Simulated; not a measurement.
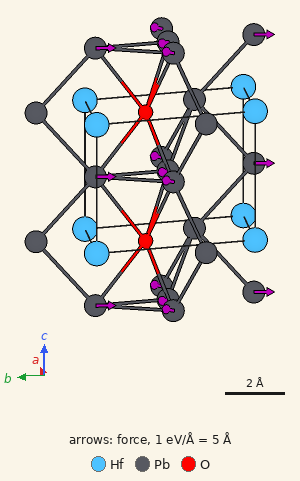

Starting geometry of crystalline HfPb$_{4}$O (a generated structure, set up in P-6m2) with the computed forces as purple arrows. Style: ball-and-stick. Shown: the cell of the calculation, from a free direction.

These are results of DFT PBE, scalar-relativistic, plane waves, PAW, not measurements. Set-up: plane-wave cutoff 420 eV; k-point mesh 6 × 6 × 8; occupations gaussian; smearing width 0.1 eV; no spin polarisation; cell and atoms relaxed; force threshold 0.01 eV/Å; at most 80 steps.

Is this structure relaxed? If not, where do the atoms go?

It isn't relaxed: the largest force vector, on Pb atoms, is 0.15 eV/Å. The atoms end up moving mostly along the starting forces (cosine between the two patterns 1.00). The energy falls by 122 meV per atom in 9 accepted moves (13 points after the start). Largest force component: 0.15 eV/Å at the start, 0.00033 eV/Å at the end. Pressure: 0.62 GPa at the start and 0.03 GPa at the end. The line search rejected the trial steps at points 6, 10 of the run, counted from 0. At 2 points the geometry stayed and the basis and grid were re-selected for the new cell (energy shift of 19.3 meV per atom at most each time). The largest moves relative to the cell, 0.18 Å, are those of Pb atoms. Hf and O stay in place. The drawn cell changes as follows: a = b 6.547 → 7.785 Å (+18.9 %), c 4.472 → 3.440 Å (−23.1 %); the volume changes by +8.7 %. Some distances before and after: Hf–Hf 4.472 → 3.440 Å, O–Pb 2.828 → 2.548 Å, Pb–Pb 2.999 → 3.257 Å, Pb–Pb 3.032 → 3.129 Å. Bond angles that change, for instance: Pb–Pb–Pb 95.0° → 66.7°, Pb–Pb–Pb 71.6° → 92.7°, Pb–Pb–Pb 125.8° → 136.3°. The space group stays P-6m2 (No. 187).

Run time: the PBE cell relaxation behind this (6 atoms in its input) took 10 min (wall time) on one thread of Intel Xeon at 2.7 GHz, with a peak memory of 0.6 GiB. Launch command: `dft run input.yaml --threads 1 --pin off --max-ram 2560MiB --backend cpu --events-out ev --progress --plain --runs-dir out`. The host was shared with other jobs. The program was a development build.
